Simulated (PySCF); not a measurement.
**C2H5I (iodoethane) at 6 levels**

Aim: a comparison of 6 runs (HF/3-21G, HF/def2-SVP, PBE0/def2-SVP, r2SCAN/def2-SVP, PBE/6-311G**, CCSD/def2-SVPD) of C2H5I (iodoethane). Input form: a Python script.

The results are computed with PySCF 2.14.0.

### 1 The structure to begin with

The species is C2H5I (8 atoms), meant as a singlet with charge 0. SMILES: `CCI`. The shape is that of a PBE0-D4/def2-TZVP optimisation.

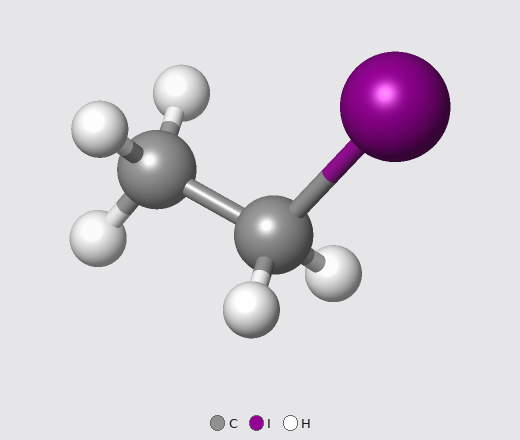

The structure, seen from a chosen angle (carbon grey, iodine purple, hydrogen white).

### 2 Energy and gradient at HF/3-21G (run 1)

run.py reads:

```python
import pyscf.grad
from pyscf import gto

mol = gto.Mole()
mol.atom = '''
C     -0.945222     1.100161    -0.566578
C      0.477439    -1.197935     0.328869
I      3.997659    -0.219114     2.101734
H     -2.718862     0.507108    -1.453218
H      0.140822     2.166439    -1.957019
H     -1.401874     2.362725     0.997756
H      0.999419    -2.458231    -1.208990
H     -0.549381    -2.261152     1.757483
'''
mol.unit = 'bohr'
mol.verbose = 4
mol.charge = 0
mol.max_memory = 1860
mol.basis = '3-21g'
mol.build()

mf = mol.RHF()
mf.conv_tol = 1e-10
mf.kernel()
if not mf.converged:
    mf = mf.newton().run(mf.mo_coeff, mf.mo_occ)

etot = mf.e_tot
print('Final energy', etot)
grad = mf.Gradients().kernel()
dip = mf.dip_moment()
pop, q = mf.mulliken_pop()
```

Started as:

```
$ OMP_NUM_THREADS=1 python run.py
```

Standard output:

```text
PySCF version 2.14.0

[... 62 lines left out ...]
converged SCF energy = -6965.52009565034
Final energy -6965.52009565034
[... 11 lines left out ...]
Dipole moment(X, Y, Z, Debye): -1.93280, -0.36111, -0.98512
[... 68 lines left out ...]
charge of    7H =      0.26856
```

It took 8.7 s on 1 thread of Intel Xeon at 2.50GHz (Skylake/Cascade Lake), shared host; peak memory 0.13 GiB.

### 3 Energy and forces at HF/def2-SVP (core potential) (run 2)

run.py reads:

```python
# CCI
import pyscf.grad
from pyscf import gto

mol = gto.M(
    atom=[
    ('C', (-0.500190, 0.582180, -0.299820)),
    ('C', (0.252650, -0.633920, 0.174030)),
    ('I', (2.115470, -0.115950, 1.112190)),
    ('H', (-1.438760, 0.268350, -0.769010)),
    ('H', (0.074520, 1.146430, -1.035610)),
    ('H', (-0.741840, 1.250300, 0.527990)),
    ('H', (0.528870, -1.300840, -0.639770)),
    ('H', (-0.290720, -1.196550, 0.930020)),
],
    basis='def2-svp',
    ecp={'I': 'def2-svp'},
    spin=0,
    max_memory=1860,
    verbose=4,
)

myscf = mol.RHF()
myscf.conv_tol = 1e-10
myscf.kernel()
if not myscf.converged:
    myscf = myscf.newton().run(myscf.mo_coeff, myscf.mo_occ)

etot = myscf.e_tot
print(f'total energy: {etot:.8f} hartree')
grad = myscf.Gradients().kernel()
myscf.analyze()
```

Started as:

```
$ OMP_NUM_THREADS=1 python run.py
```

Standard output:

```text
PySCF version 2.14.0

[... 89 lines left out ...]
MO #2   energy= -11.2433273397059  occ= 2
[... 10 lines left out ...]
MO #13  energy= -0.900999851244679 occ= 2
[... 10 lines left out ...]
MO #24  energy= 0.222489646624859  occ= 0
[... 10 lines left out ...]
MO #35  energy= 0.597617948729757  occ= 0
[... 10 lines left out ...]
MO #46  energy= 0.932783469834428  occ= 0
[... 10 lines left out ...]
MO #57  energy= 2.00943870450372   occ= 0
[... 10 lines left out ...]
MO #68  energy= 2.75699264335901   occ= 0
[... 10 lines left out ...]
MO #79  energy= 56.4842832893962   occ= 0
[... 90 lines left out ...]
Dipole moment(X, Y, Z, Debye): -1.90661, -0.33946, -0.97289
```

Wall time 16 s (1 thread of Intel Xeon at 2.50GHz (Skylake/Cascade Lake), shared host); peak memory 0.16 GiB.

### 4 Energy and forces at PBE0/def2-SVP (core potential) (run 3)

input.py reads:

```python
import pyscf.grad
from pyscf import gto, dft

molecule = gto.Mole()
molecule.atom = [
    ('C', (-0.500190, 0.582180, -0.299820)),
    ('C', (0.252650, -0.633920, 0.174030)),
    ('I', (2.115470, -0.115950, 1.112190)),
    ('H', (-1.438760, 0.268350, -0.769010)),
    ('H', (0.074520, 1.146430, -1.035610)),
    ('H', (-0.741840, 1.250300, 0.527990)),
    ('H', (0.528870, -1.300840, -0.639770)),
    ('H', (-0.290720, -1.196550, 0.930020)),
]
molecule.charge = 0
molecule.basis = 'def2-svp'
molecule.max_memory = 1860
molecule.verbose = 3
molecule.ecp = {'I': 'def2-svp'}
molecule.build()

mf = dft.RKS(molecule, xc='pbe0')
mf.grids.level = 5
mf.conv_tol = 1e-10
mf.kernel()
if not mf.converged:
    mf = mf.newton().run(mf.mo_coeff, mf.mo_occ)

etot = mf.e_tot
print('E(%s) = %.9f' % ('PBE0', etot))
grad = mf.Gradients().kernel()
mf.analyze()
```

Started as:

```
$ OMP_NUM_THREADS=1 python input.py
```

Standard output:

```text
converged SCF energy = -376.777903228918
[... 18 lines left out ...]
MO #9   energy= -1.92506307864811  occ= 2
[... 9 lines left out ...]
MO #19  energy= -0.342700345435322 occ= 2
[... 9 lines left out ...]
MO #29  energy= 0.299741480709637  occ= 0
[... 9 lines left out ...]
MO #39  energy= 0.508853095965996  occ= 0
[... 9 lines left out ...]
MO #49  energy= 0.891579148599135  occ= 0
[... 9 lines left out ...]
MO #59  energy= 1.78426621124612   occ= 0
[... 9 lines left out ...]
MO #69  energy= 2.50226082189607   occ= 0
[... 9 lines left out ...]
MO #79  energy= 55.8945864293273   occ= 0
[... 9 lines left out ...]
Dipole moment(X, Y, Z, Debye): -1.70537, -0.28091, -0.87171
```

It took 53 s on 1 thread of Intel Xeon at 2.50GHz (Skylake/Cascade Lake), shared host; peak memory 0.77 GiB.

Runs 4 to 5 aren't shown in full; the table further down has their settings and results.

### 5 A single-point energy at CCSD/def2-SVPD (core potential) (run 6)

calc.py reads:

```python
from pyscf import gto, scf, cc

mol = gto.M(
    atom='''
C     -0.500190     0.582180    -0.299820
C      0.252650    -0.633920     0.174030
I      2.115470    -0.115950     1.112190
H     -1.438760     0.268350    -0.769010
H      0.074520     1.146430    -1.035610
H     -0.741840     1.250300     0.527990
H      0.528870    -1.300840    -0.639770
H     -0.290720    -1.196550     0.930020
''',
    verbose=3,
    basis='def2-svpd',
    ecp={'I': 'def2-svp'},
    max_memory=1860,
)

myscf = scf.RHF(mol)
myscf.conv_tol = 1e-10
myscf.kernel()
if not myscf.converged:
    myscf = myscf.newton().run(myscf.mo_coeff, myscf.mo_occ)

mycc = cc.CCSD(myscf, frozen=6)
mycc.kernel()
etot = mycc.e_tot
print('E(%s) = %.9f' % ('CCSD', etot))
dip = myscf.dip_moment()
pop, q = myscf.mulliken_pop()
```

Started as:

```
$ OMP_NUM_THREADS=1 python calc.py
```

Standard output:

```text
converged SCF energy = -375.246134823421
[... 2 lines left out ...]
Dipole moment(X, Y, Z, Debye): -2.03140, -0.36298, -1.03648
[... 124 lines left out ...]
charge of    7H =      0.12870
```

Run time: 75 s. Hardware: 1 thread of Intel Xeon at 2.50GHz (Skylake/Cascade Lake), shared host; peak memory 1.1 GiB.

### 6 All runs side by side

| run | level | core potential | integration grid | energy (Eh) | dipole moment (D) of the reference | HOMO energy (eV) | LUMO energy (eV) | wall time |
| --- | --- | --- | --- | --- | --- | --- | --- | --- |
| 1 | HF/3-21G | – | – | -6965.520096 | 2.20 | -9.53 | 3.38 | 8.7 s |
| 2 | HF/def2-SVP (core potential) | def2-svp | – | -375.241121 | 2.17 | -9.68 | 3.09 | 16 s |
| 3 | PBE0/def2-SVP (core potential) | def2-svp | 5 | -376.777903 | 1.94 | -7.12 | -0.52 | 53 s |
| 4 | r2SCAN/def2-SVP (core potential) | def2-svp | 5 | -376.924950 | 2.01 | -6.24 | -1.27 | 82 s |
| 5 | PBE/6-311G** | – | 5 | -6998.047846 | 2.09 | -6.09 | -1.61 | 82 s |
| 6 | CCSD/def2-SVPD (core potential) | def2-svp | – | -375.719456 | 2.31 | -9.73 | 1.68 | 75 s |

### 7 What came out

| quantity | value |
| --- | --- |
| run 6: total energy | -375.71946 Eh |
| run 6: dipole moment (Hartree–Fock density) | 2.31 D |
| run 6: HOMO energy (Hartree–Fock orbitals) | -9.73 eV |
| run 6: LUMO energy (Hartree–Fock orbitals) | 1.68 eV |
| run 6: HOMO–LUMO gap (Hartree–Fock orbitals) | 11.41 eV |
| run 6: correlation energy (6 core orbitals frozen) | -473.3 mEh |
| run 6: T1 diagnostic | 0.008 |

What this shows: Over runs 1, 2, 3, 4, 5 the dipole moment (its size) runs from 1.94 D (PBE0/def2-SVP) to 2.20 D (HF/3-21G). The two ends differ in method and basis and core potential. Over runs 1, 2, 3, 4, 5 the HOMO–LUMO gap runs from 4.48 eV (PBE/6-311G**) to 12.91 eV (HF/3-21G). The two ends differ in method and basis. Totals of different functionals can't be ranked against each other. Some runs of one species differ in core potentials or relativity; totals across that change don't compare. In runs 1, 5 relativity is left out where basis or elements ask for it. All runs together took 5.3 min, the longest 82 s.
